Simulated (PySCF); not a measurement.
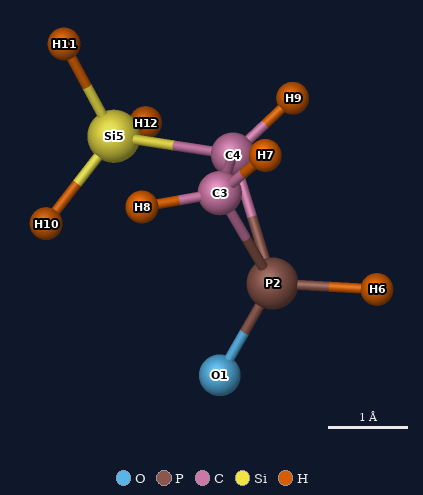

**Figure 1.** The input geometry (ball-and-stick view, seen at a tilt; atoms are numbered from 1 in the order of the input). Bond lengths as drawn: C–C 1.52 Å, C–H 1.05 Å, C–P 1.74 Å, C–Si 1.83 Å, H–P 1.34 Å, H–Si 1.41 to 1.42 Å and O–P 1.42 Å.

C$_{2}$H$_{7}$OPSi: NMR shielding calculation

The run: NMR shielding calculation of C$_{2}$H$_{7}$OPSi. Method and program: GIAO PBE0/pcSseg-1 NMR shielding, non-relativistic, gas phase (PySCF 2.14.0).

Some settings of this run were made unusual or wrong on purpose. The geometry comes from this level: GFN2-xTB, altered. Figures and captions count atoms from 1; the log counts them from 0 in places.

Input file:
```
{"job": {"kind": "nmr", "xc": "PBE0", "basis": "pcSseg-1", "pop": true, "scf": {"conv": 0.001, "max_cycle": 67}}, "charge": 0, "multiplicity": 1}
O      0.261583     2.078314     1.129023
P     -0.711192     1.111241     0.758010
C     -0.574803    -0.596349     1.074547
C     -0.469821    -0.183217    -0.381763
Si     1.174595    -0.295564    -1.174514
H     -1.997709     1.482189     0.802050
H     -1.399047    -1.188900     1.332603
H      0.322506    -0.911728     1.519733
H     -1.298004    -0.467530    -0.960274
H      2.166676     0.251544    -0.328024
H      1.428790    -1.679269    -1.387091
H      1.097590     0.398604    -2.409547
```

The first line tells a small driver script what to run in PySCF; the rest is the geometry in Å.

Machine: 1 CPU thread, shared host.

Launch command:
```bash
OMP_NUM_THREADS=1 python <driver script> task.json out
```

The program's output:
```
final grid: 95080 points
cycle   1  E = -785.8050634718  dE =  1.164e+00  |g| = 9.001e-01  |ddm| = 3.312e+00
cycle   2  E = -785.3070804178  dE =  4.980e-01  |g| = 1.790e+00  |ddm| = 3.146e+00
cycle   3  E = -785.9503148101  dE = -6.432e-01  |g| = 2.143e-01  |ddm| = 2.580e+00
cycle   4  E = -785.9595768137  dE = -9.262e-03  |g| = 9.468e-02  |ddm| = 2.953e-01
cycle   5  E = -785.9618251172  dE = -2.248e-03  |g| = 9.679e-03  |ddm| = 8.878e-02
cycle   6  E = -785.9618452583  dE = -2.014e-05  |g| = 3.551e-03  |ddm| = 1.351e-02
converged SCF energy = -785.9618452583

GIAO shielding tensors (ppm)
atom      isotropic    diamagn.    paramagn.     s11        s22        s33       span
  0 O      325.875     394.184     -68.308    194.838    300.044    482.745    287.907
  1 P      431.951     966.970    -535.019    276.305    298.534    721.014    444.709
  2 C      184.354     259.080     -74.726    164.980    176.459    211.622     46.642
  3 C      194.746     263.447     -68.701    172.352    184.002    227.883     55.531
  4 Si     430.146     881.496    -451.350    402.777    418.655    469.006     66.230
  5 H       25.391      29.643      -4.252     19.461     22.989     33.721     14.259
  6 H       31.979      32.518      -0.540     25.981     27.902     42.052     16.071
  7 H       31.770      33.567      -1.797     26.196     30.320     38.794     12.598
  8 H       32.687      34.406      -1.719     25.894     29.072     43.094     17.200
  9 H       28.375      30.250      -1.876     24.450     27.757     32.917      8.467
 10 H       28.190      30.089      -1.899     24.509     26.027     34.034      9.525
 11 H       28.280      29.854      -1.574     24.144     26.006     34.690     10.546
```

Outcome:

| quantity | value |
| --- | --- |
| outcome | converged |
| total energy | −785.961845 hartree |
| HOMO | −7.32 eV |
| LUMO | 0.82 eV |
| dipole moment | 3.59 D |
| isotropic shielding, O | 325.9 ppm |
| isotropic shielding, P | 432.0 ppm |
| isotropic shielding, C | 184.4 to 194.7 ppm |
| isotropic shielding, Si | 430.1 ppm |
| isotropic shielding, H | 25.4 to 32.7 ppm |
| wall time | 8.6 s |
| peak memory | 0.71 GiB |

Diagnosis:

Some settings of this run were drawn to be unusual or wrong. It converged; results that depend on the unusual settings are not reference values.

Hardware used: one thread of Arm Neoverse V2. The machine was shared with other jobs.
